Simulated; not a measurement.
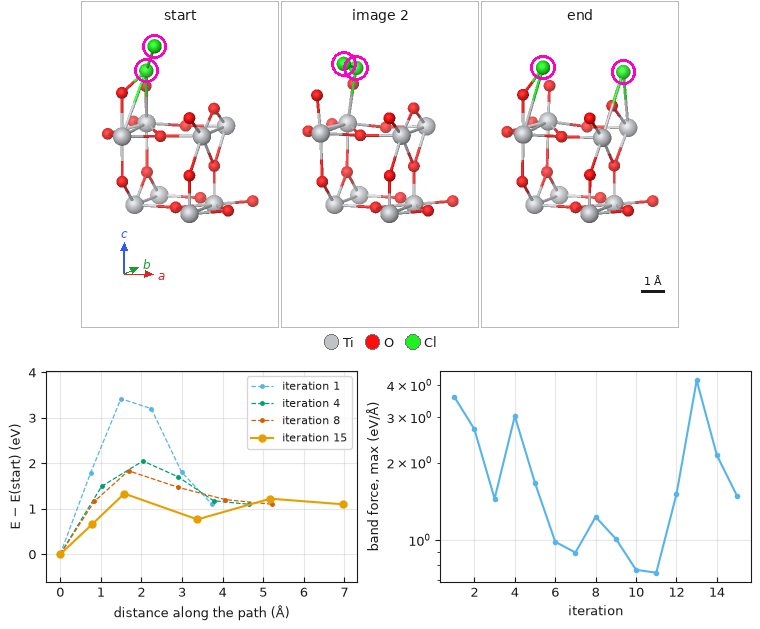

A nudged-elastic-band calculation for Cl2 on TiO2(110) (26 atoms in the cell). Images are numbered from 0 (start) to 5 (end). The plot follows the band through its iterations. A ball-and-stick model of the simulation cell, with the vacuum cut short (origin moved), seen slightly off an axis. The atoms that move most are ringed. Bonds to atoms that aren't drawn are left out.

The calculation used DFT PBEsol, scalar-relativistic, plane waves, PAW. Set-up: plane-wave cutoff 420 eV; k-point mesh 2 × 2 × 1; Gaussian smearing 0.02 eV; 10 atoms held fixed; 4 movable images; climbing image from the first iteration; force threshold 0.05 eV/Å; iteration limit 15.

Q: Did the band converge, and can the barrier be trusted?

A: The result isn't final. The band hadn't converged when the run stopped after 15 iterations. The largest component of the band force went from 3.6 to 1.5 eV/Å. The barrier read from it is provisional: over the last two iterations the highest image moved from 1.49 eV to 1.34 eV. The first iteration put the highest image at 3.42 eV. Relative to the start the highest point is image 2 at +1.34 eV and the end lies at +1.10 eV, but the profile dips to +0.77 eV at image 3 on the way, so there may be more than one step; on an unconverged band the side maxima are provisional.

Limits of the set-up: the periodic images lie only 5.9 Å apart, so the values are limited by the cell's size.

PAW datasets: the set soft_1.

The PBEsol path search behind this (26 atoms in its input) lasted 20 min of wall time on 2 threads of Arm Neoverse V2, with a peak memory of 2 GiB. Launch command: `dft run input.yaml --threads 2 --pin off --max-ram 5120MiB --backend cpu --events-out ev --progress --plain --runs-dir out`. The host was shared, and the program was a development build.
